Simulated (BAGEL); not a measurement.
# GeSiH5 (SMILES [SiH2][GeH3]) at UHF/6-31G(d) (density fitting with qzvpp-jkfit, spherical functions)

What is the energy change on altering one bond length of GeSiH5 at UHF/6-31G* (density fitting with qzvpp-jkfit, spherical functions)? 

Program for the calculation: BAGEL 1.2.2.

2 further runs of the same task are left out: 2 set aside as unsound or not needed.

## (1) Starting point

GeSiH5: 7 atoms, total charge 0, spin state doublet. SMILES: `[SiH2][GeH3]`. The shape is that of a PBE0-D4/def2-TZVP optimisation.

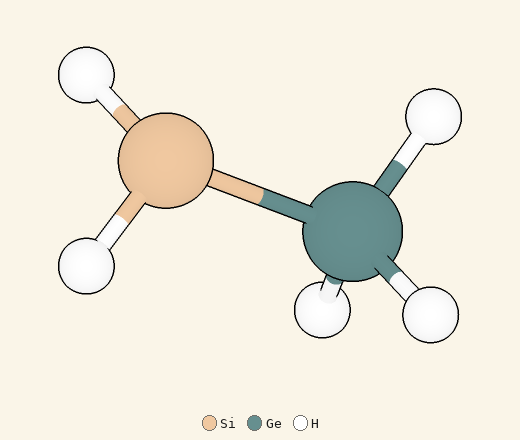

Viewed from a chosen angle; silicon light orange, germanium teal, hydrogen white.

## (2) A single-point energy at UHF/6-31G(d) (density fitting with qzvpp-jkfit, spherical functions)

Input file job.json:

```json
{ "bagel": [

{
  "title": "molecule",
  "basis": "6-31gs.json",
  "df_basis": "qzvpp-jkfit",
  "angstrom": true,
  "geometry": [
    { "atom": "Si", "xyz": [      -0.094700,      -1.423600,      -0.163400 ] },
    { "atom": "Ge", "xyz": [       0.288700,       0.914700,      -0.097700 ] },
    { "atom": "H", "xyz": [       0.173200,      -2.103400,       1.133900 ] },
    { "atom": "H", "xyz": [      -1.456400,      -1.784700,      -0.645400 ] },
    { "atom": "H", "xyz": [       0.037100,       1.517100,      -1.489000 ] },
    { "atom": "H", "xyz": [      -0.633800,       1.622900,       0.913200 ] },
    { "atom": "H", "xyz": [       1.746900,       1.189100,       0.302700 ] }
  ]
},

{
  "title": "uhf",
  "nopen": 1
},

{
  "title": "print",
  "file": "orbitals.molden",
  "orbitals": true
}

]}
```

The basis set 6-31G* is read from a file made from the Basis Set Exchange's data (not shown).

The run is started by

```console
BAGEL_NUM_THREADS=1 BAGEL job.json > job.out
```

Log:

```text
* using 1 threads per process

  ===============================================================
  ===============================================================

  *** Geometry ***

  { "atom" : "Si", "xyz" : [     -0.178957,     -2.690214,     -0.308781 ] },
  { "atom" : "Ge", "xyz" : [      0.545564,      1.728532,     -0.184626 ] },
  { "atom" : "H", "xyz" : [      0.327301,     -3.974850,      2.142760 ] },
  { "atom" : "H", "xyz" : [     -2.752197,     -3.372594,     -1.219629 ] },
  { "atom" : "H", "xyz" : [      0.070109,      2.866904,     -2.813802 ] },
  { "atom" : "H", "xyz" : [     -1.197708,      3.066837,      1.725698 ] },
  { "atom" : "H", "xyz" : [      3.301163,      2.247073,      0.572020 ] },

  Number of auxiliary basis functions:      484

  Since a DF basis is specified, we compute 2- and 3-index integrals:
    o Being stored without compression. Storage requirement is 0.014 GB

  Number of basis functions:       60
  Number of electrons      :       51

    * METHOD: MOLECULE                             0.23

  *** Open-shell HF ***

  === Nuclear Repulsion ===
   161.8738422395

      * DIIS with orbital gradients will be used.

  === UHF iteration (6-31gs.json) ===
      0      -2366.80568614          0.01501574           0.10
      1      -2366.84415082          0.00475857           0.09
      2      -2366.84837587          0.00172959           0.09
      3      -2366.84915685          0.00077874           0.09
      4      -2366.84926741          0.00023986           0.09
      5      -2366.84930326          0.00008412           0.09
      6      -2366.84931220          0.00002436           0.09
      7      -2366.84931380          0.00001228           0.09
      8      -2366.84931439          0.00000386           0.09
      9      -2366.84931442          0.00000145           0.09
     10      -2366.84931442          0.00000070           0.09
     11      -2366.84931442          0.00000016           0.09
     12      -2366.84931442          0.00000005           0.09
     13      -2366.84931442          0.00000003           0.10
     14      -2366.84931442          0.00000002           0.10
     15      -2366.84931442          0.00000001           0.09
    * SCF iteration converged.

    * S^2 (UHF) is 0.7569

    * Permanent dipole moment:
           (   -0.045074,    -0.012323,     0.038265) a.u.

    * METHOD: UHF                                  1.67

    * METHOD: PRINT                                0.01

  ===============================================================
```

It took 2 s on 1 thread of Arm Neoverse V1, shared host; peak memory 0.095 GiB.

## (3) The distorted shape at the same level

Input file job.json:

```json
{ "bagel" : [

{
  "title" : "molecule",
  "basis" : "6-31gs.json",
  "df_basis" : "qzvpp-jkfit",
  "angstrom" : true,
  "geometry" : [
    { "atom" : "Si", "xyz" : [      -0.134892,      -1.321611,      -0.358031 ] },
    { "atom" : "Ge", "xyz" : [       0.248508,       1.016689,      -0.292331 ] },
    { "atom" : "H", "xyz" : [       0.173200,      -2.103400,       1.133900 ] },
    { "atom" : "H", "xyz" : [      -1.496592,      -1.682711,      -0.840031 ] },
    { "atom" : "H", "xyz" : [      -0.003092,       1.619089,      -1.683631 ] },
    { "atom" : "H", "xyz" : [      -0.673992,       1.724889,       0.718569 ] },
    { "atom" : "H", "xyz" : [       1.706708,       1.291089,       0.108069 ] }
  ]
},

{ "title" : "uhf", "nopen" : 1 },

{ "title" : "print", "file" : "orbitals.molden", "orbitals" : true }

]}
```

The basis set 6-31G* is read from a file made from the Basis Set Exchange's data (not shown).

The run is started by

```console
BAGEL_NUM_THREADS=1 BAGEL job.json > job.out
```

Log:

```text
* using 1 threads per process

  ===============================================================
  ===============================================================

  *** Geometry ***

  { "atom" : "Si", "xyz" : [     -0.254909,     -2.497483,     -0.676581 ] },
  { "atom" : "Ge", "xyz" : [      0.469612,      1.921264,     -0.552426 ] },
  { "atom" : "H", "xyz" : [      0.327301,     -3.974850,      2.142760 ] },
  { "atom" : "H", "xyz" : [     -2.828149,     -3.179863,     -1.587429 ] },
  { "atom" : "H", "xyz" : [     -0.005843,      3.059635,     -3.181601 ] },
  { "atom" : "H", "xyz" : [     -1.273660,      3.259568,      1.357899 ] },
  { "atom" : "H", "xyz" : [      3.225211,      2.439805,      0.204221 ] },

  Number of auxiliary basis functions:      484

  Since a DF basis is specified, we compute 2- and 3-index integrals:
    o Being stored without compression. Storage requirement is 0.014 GB

  Number of basis functions:       60
  Number of electrons      :       51

    * METHOD: MOLECULE                             0.23

  *** Open-shell HF ***

  === Nuclear Repulsion ===
   160.9387962303

      * DIIS with orbital gradients will be used.

  === UHF iteration (6-31gs.json) ===
      0      -2366.79058803          0.01468895           0.10
      1      -2366.82945178          0.00482680           0.09
      2      -2366.83391498          0.00175808           0.10
      3      -2366.83474800          0.00079875           0.10
      4      -2366.83487768          0.00024713           0.10
      5      -2366.83491741          0.00009308           0.09
      6      -2366.83493215          0.00002527           0.09
      7      -2366.83493566          0.00001375           0.10
      8      -2366.83493782          0.00000602           0.09
      9      -2366.83493827          0.00000356           0.09
     10      -2366.83493840          0.00000224           0.10
     11      -2366.83493843          0.00000129           0.10
     12      -2366.83493845          0.00000043           0.09
     13      -2366.83493845          0.00000015           0.09
     14      -2366.83493845          0.00000009           0.09
     15      -2366.83493845          0.00000006           0.09
     16      -2366.83493845          0.00000003           0.09
     17      -2366.83493845          0.00000002           0.09
     18      -2366.83493845          0.00000001           0.09
    * SCF iteration converged.

    * S^2 (UHF) is 0.7570

    * Permanent dipole moment:
           (   -0.013482,    -0.133776,     0.184152) a.u.

    * METHOD: UHF                                  1.98

    * METHOD: PRINT                                0.01

  ===============================================================
```

It took 2.4 s on 1 thread of Arm Neoverse V1, shared host; peak memory 0.094 GiB.

## (4) Results

At UHF/6-31G* (density fitting with qzvpp-jkfit, spherical functions):

```
                                                          quantity           value
                                         first shape: total energy  -2366.84931 Eh
                                        first shape: dipole moment          0.15 D
                                                 first shape: ⟨S²⟩           0.757
                                     distorted shape: total energy  -2366.83494 Eh
                                    distorted shape: dipole moment          0.58 D
                                             distorted shape: ⟨S²⟩           0.757
energy change with the Si1–H3 bond stretched from 1.489 to 1.712 Å        0.391 eV
```

What this shows: With the Si1–H3 bond stretched from 1.489 to 1.712 Å the energy rises by 0.39 eV (37.7 kJ/mol). The first shape isn't relaxed at this level, so the change isn't measured from a minimum.
